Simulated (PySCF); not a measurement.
**Polarizability calculation of TiCl$_{4}$**

The run: polarizability calculation of TiCl$_{4}$, SMILES [Cl][Ti]([Cl])([Cl])[Cl]. Method and program: BP86/6-31G*, RKS (PySCF 2.14.0).

The geometry comes from this level: PBE0-D4/def2-TZVP.

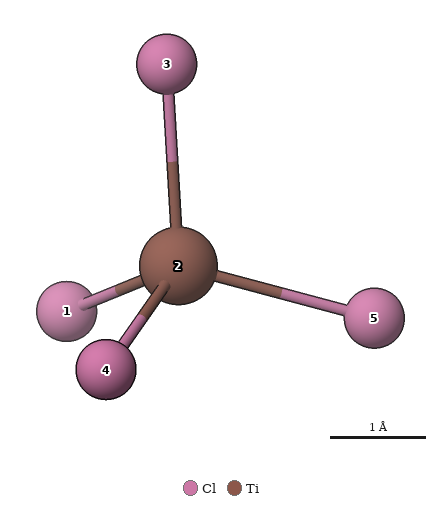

Fig. 1: The input geometry (ball-and-stick view, seen at a tilt; atoms are numbered from 1 in the order of the input). Sticks mark near contacts. Bond lengths as drawn: Cl–Ti 2.16 Å.

### Input (run.py)
```python
import numpy
from pyscf import gto, dft
from pyscf.prop.polarizability import rks

mol = gto.Mole()
mol.atom = '''
Cl    -1.024380    -0.069130     1.902540
Ti     0.000000     0.000000     0.000000
Cl     1.750310    -1.266570     0.077530
Cl    -1.326110    -0.697940    -1.558240
Cl     0.600180     2.033630    -0.421830
'''
mol.verbose = 3
mol.basis = '6-31g*'
mol.max_memory = 1860
mol.build()

mf = dft.RKS(mol)
mf.xc = 'bp86'
mf.grids.level = 0
mf.conv_tol = 1e-10
mf.kernel()
if not mf.converged:
    mf = mf.newton().run(mf.mo_coeff, mf.mo_occ)

energy = mf.e_tot
print(f'total energy: {energy:.8f} hartree')
pol = rks.Polarizability(mf)
alpha = pol.polarizability()
print('isotropic polarizability %.4f bohr^3' % (numpy.trace(alpha) / 3))
alpha_w = pol.polarizability_with_freq(freq=0.0774)
```

Run on 1 thread of Intel Xeon (Sapphire Rapids), 64 GiB of memory available, shared host.

Launched with:
```bash
OMP_NUM_THREADS=1 python run.py
```

### Log
```
converged SCF energy = -2690.77553444197
total energy: -2690.77553444 hartree
isotropic polarizability 79.2743 bohr^3
```

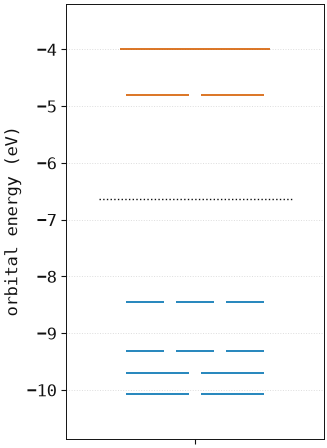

Fig. 2: Orbital energies near the frontier; the dotted line parts filled from empty levels, and levels within 0.02 eV of each other stand side by side. Highest filled −8.45 eV, lowest empty −4.80 eV, 3.65 eV apart.

### Key numbers

```tsv
quantity	value
outcome	converged
total energy	−2690.775534 hartree
basis functions	106
HOMO	−8.45 eV
LUMO	−4.80 eV
dipole moment	0.00 D
wall time	61 s
peak memory	0.29 GiB
```
